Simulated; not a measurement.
# CH3Cl3SZr: what the fields show

```yaml
atoms:
  - { symbol: C, position_ang: [0.0188, -0.9474, 1.2427] }
  - { symbol: Cl, position_ang: [-1.4674, -0.1472, -2.0671] }
  - { symbol: Cl, position_ang: [1.7384, 1.9553, -2.5147] }
  - { symbol: Cl, position_ang: [-0.6398, 2.6220, 0.4517] }
  - { symbol: S, position_ang: [1.5338, -0.5386, 0.2950] }
  - { symbol: Zr, position_ang: [0.2587, 1.0116, -0.9906] }
  - { symbol: H, position_ang: [-0.2014, -2.0155, 1.1173] }
  - { symbol: H, position_ang: [0.1866, -0.7098, 2.3012] }
  - { symbol: H, position_ang: [-0.8785, -0.3864, 0.9178] }
```

Geometry: PBE0-D4/def2-SVP; core potentials replace the inner electrons of Zr.

These are results of isolated molecule in a Gaussian basis; Kohn-Sham density functional theory, functional PBE0, not measurements.

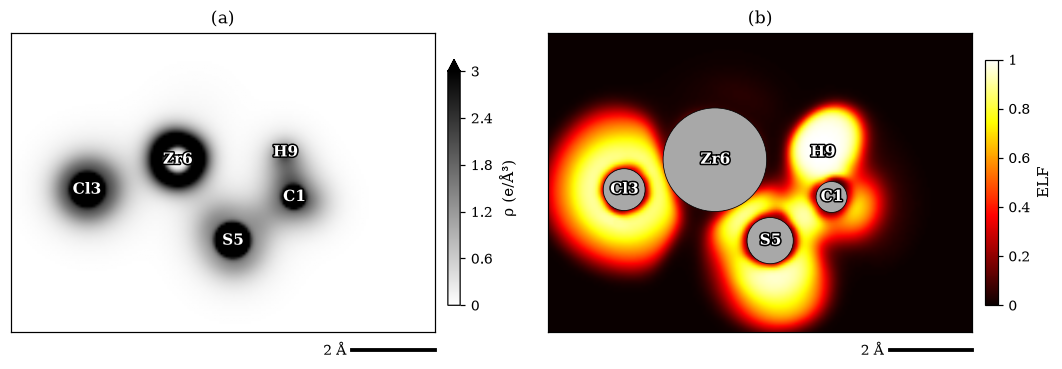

Figure 1. (a) electron density; (b) electron localisation function on the plane of atoms Cl3, Zr6 and H9. Grey discs cover the atomic cores in the ELF map.

> Describe what can be read from this map.

- The section cuts through C, Cl, S, Zr and H sites.
- Zr6···H9 (2.62 Å): the density falls to about 0.09 e/Å³ on the way; the ELF dips to about 0 between them.
- C–S (1.83 Å): the density is about 1.2 e/Å³ at the midpoint; the ELF peaks at about 0.90 between the atoms; a shared electron pair.
- Zr–Cl (2.32 Å): ρ at the midpoint is about 0.61 e/Å³; the ELF peaks at about 0.85 in the valence shell of Cl, 0.8 Å from its nucleus, and is about 0.35 at the midpoint.
- Zr–S (2.38 Å): ρ is about 0.64 e/Å³ halfway; the ELF peaks at about 0.85 in the valence shell of S, 0.9 Å from its nucleus, and is about 0.50 at the midpoint.
- C–Zr (2.98 Å): ρ at the midpoint is about 0.17 e/Å³; the ELF is about 0.15 at the midpoint.

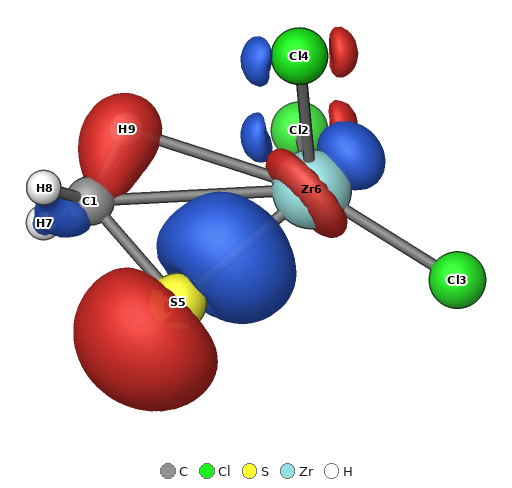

Figure 2. The HOMO−1 at ±0.15 Å⁻³ᐟ² (blue and red are the two phases), seen from one side.

> What is the character of this orbital?

Its weight (Hirshfeld) is mainly on S5 (about 60 %), Zr6 (about 15 %) and C1 (about 5 %). Its energy is −8.84 eV.

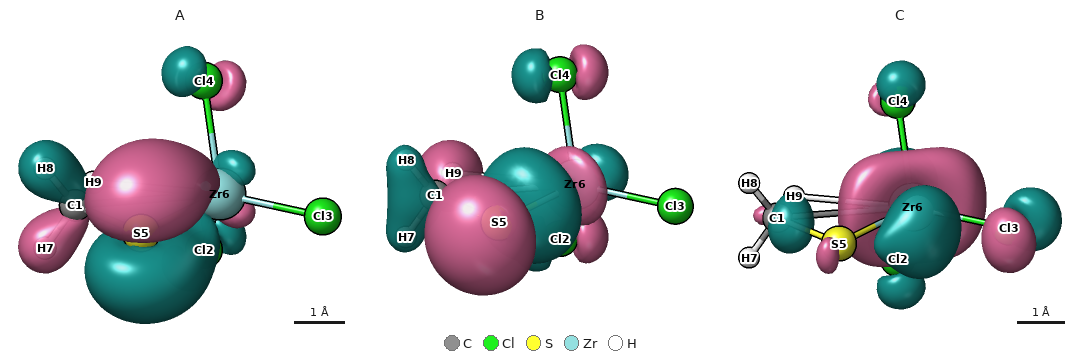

Figure 3. Three frontier orbitals at ±0.1 Å⁻³ᐟ² (teal and pink are the two phases), in no order.

> Order the three orbitals by energy and name them.

B is the HOMO−1 (−8.84 eV). Its weight (Hirshfeld) is mainly on S5 (about 60 %), Zr6 (about 15 %) and C1 (about 5 %). A is the HOMO (−7.92 eV). By Hirshfeld shares it lies mainly on S5 (about 70 %) and Zr6 (about 10 %); largely a lone pair of S5. C is the LUMO (−2.69 eV). Its weight (Hirshfeld) is mainly on Zr6 (about 65 %), Cl3 (about 10 %) and S5 (about 5 %).

> What is the HOMO–LUMO gap?

5.23 eV between the orbital energies.

Run time: a run of the calculation behind this (9 atoms in its input) took 11 s of wall time on 2 threads of Arm Neoverse V2. Command: `dft run input.yaml --threads 2 --pin off --max-ram 6090MiB --events-out events.jsonl --progress --plain --runs-dir runs`. The host was shared with other jobs. The program was a development build.
